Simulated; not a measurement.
# FGeH3 (GeFH3): B3LYP/6-31G(d) (Cartesian functions)

What is the vertical singlet–triplet gap of FGeH3 (GeFH3) at B3LYP/6-31G* (Cartesian functions)? 

The results are computed with an electronic-structure code.

## 1. Starting point

The species is FGeH3 (5 atoms), typed as a singlet with charge 0. SMILES: `[H][Ge]([H])([H])[F]`. Geometry: a GFN2-xTB relaxation, a rough one for these elements and not checked as a minimum.

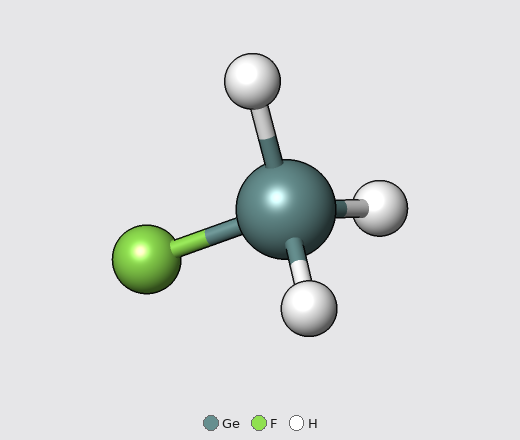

Viewed from a chosen angle; germanium teal, fluorine green, hydrogen white.

## 2. A single-point energy at B3LYP/6-31G(d) (Cartesian functions)

File in.yaml:

```yaml
crystal:
  periodic: [false, false, false]
  atoms:
    - {symbol: Ge, position_ang: [-0.001260, 0.000720, -0.139740]}
    - {symbol: F, position_ang: [0.010260, -0.018210, 1.594920]}
    - {symbol: H, position_ang: [1.448570, 0.011740, -0.494610]}
    - {symbol: H, position_ang: [-0.731820, 1.260740, -0.465520]}
    - {symbol: H, position_ang: [-0.725750, -1.254990, -0.495050]}
basis:
  gaussian:
    orbitals: "6-31G*"
accuracy: high
hamiltonian:
  xc: {name: B3LYP}
output: {orbitals: {seedname: orbitals}}
```

Run with:

```
$ dft run in.yaml --threads 1 --pin off --max-ram 2610MiB --events-out events.jsonl --progress --plain --runs-dir runs
```

Log:

```text
Warning: RAYON_NUM_THREADS=1 ignored (pool sized by the plan → 1); use --threads N
Functional definition: B3LYP
  name "B3LYP"
  parameter a0 = 0.2
  parameter ax = 0.72
  parameter ac = 0.81
  exchange = (1 - a0 - ax)*slater_x + ax*b88_x + a0*exact_x
  correlation = (1 - ac)*vwn_rpa_c + ac*lyp_c
1088 factors; integrals over basis functions are off by at most 4.0e-9 eV
mean field evaluation 1: about -59276.0588 eV, gradient 3.5e1 eV
mean field evaluation 2: about -59271.9499 eV, gradient 6.4e1 eV
mean field evaluation 4: about -59277.8064 eV, gradient 1.6e0 eV
mean field evaluation 8: about -59277.8650 eV, gradient 9.4e-2 eV
mean field evaluation 16: about -59277.8651 eV, gradient 5.9e-7 eV
mean field -59277.86505546 eV, -2178.4213608081 hartree, gradient 4.2e-8 eV, S^2 0.000000; 0 other end points of the search recorded, 0 dependent functions left out
reference -59277.86509170 eV, -2178.4213621400 hartree; 22, 22 occupied and 34, 34 virtual orbitals, 1088 factors
Total energy: -59277.86509170 eV, -2178.4213621400 hartree
```

It took 4.2 s on 1 thread of Intel Xeon Platinum 8488C (Sapphire Rapids), shared host; peak memory 0.16 GiB.

## 3. The triplet at the same level

File input.yaml:

```yaml
crystal:
  periodic: [false, false, false]
  atoms:
    - {symbol: Ge, position_ang: [-0.001260, 0.000720, -0.139740]}
    - {symbol: F, position_ang: [0.010260, -0.018210, 1.594920]}
    - {symbol: H, position_ang: [1.448570, 0.011740, -0.494610]}
    - {symbol: H, position_ang: [-0.731820, 1.260740, -0.465520]}
    - {symbol: H, position_ang: [-0.725750, -1.254990, -0.495050]}
basis:
  gaussian:
    orbitals: "6-31G*"
magnetization:
  spin_polarized: true
  initial_magnetization: 2
hamiltonian:
  xc: {name: B3LYP}
accuracy: high
output: {orbitals: {seedname: orbitals}}
```

Run with:

```
$ dft run input.yaml --threads 1 --pin off --max-ram 2610MiB --events-out events.jsonl --progress --plain --runs-dir runs
```

Log:

```text
Warning: RAYON_NUM_THREADS=1 ignored (pool sized by the plan → 1); use --threads N
Functional definition: B3LYP
  name "B3LYP"
  parameter a0 = 0.2
  parameter ax = 0.72
  parameter ac = 0.81
  exchange = (1 - a0 - ax)*slater_x + ax*b88_x + a0*exact_x
  correlation = (1 - ac)*vwn_rpa_c + ac*lyp_c
1088 factors; integrals over basis functions are off by at most 4.0e-9 eV
mean field evaluation 1: about -59268.7337 eV, gradient 2.2e1 eV
mean field evaluation 2: about -59257.4286 eV, gradient 5.9e1 eV
mean field evaluation 4: about -59270.3751 eV, gradient 4.0e0 eV
mean field evaluation 8: about -59270.5126 eV, gradient 2.3e-1 eV
mean field evaluation 16: about -59270.4835 eV, gradient 1.9e0 eV
mean field evaluation 32: about -59270.3699 eV, gradient 3.7e0 eV
mean field evaluation 64: about -59269.6760 eV, gradient 4.3e0 eV
mean field -59270.51852483 eV, -2178.1513807872 hartree, gradient 9.2e-8 eV, S^2 2.005636; 8 other end points of the search recorded, 0 dependent functions left out
reference -59270.51855987 eV, -2178.1513820749 hartree; 23, 21 occupied and 33, 35 virtual orbitals, 1088 factors
Total energy: -59270.51855987 eV, -2178.1513820749 hartree
```

Wall time 24 s (1 thread of Intel Xeon Platinum 8488C (Sapphire Rapids), shared host); peak memory 0.24 GiB.

## 4. What came out

Level: B3LYP/6-31G* (Cartesian functions).

| quantity | value |
| --- | --- |
| singlet: total energy | -2178.42136 Eh |
| singlet: HOMO energy | -9.12 eV |
| singlet: LUMO energy | -0.29 eV |
| singlet: HOMO–LUMO gap | 8.83 eV |
| triplet: total energy | -2178.15138 Eh |
| triplet: HOMO energy (highest over α and β) | -2.37 eV |
| triplet: ⟨S²⟩ | 2.006 |
| vertical energy of the triplet above the singlet | 7.347 eV |

At this shape the triplet lies 7.35 eV (169 kcal/mol) above the singlet.
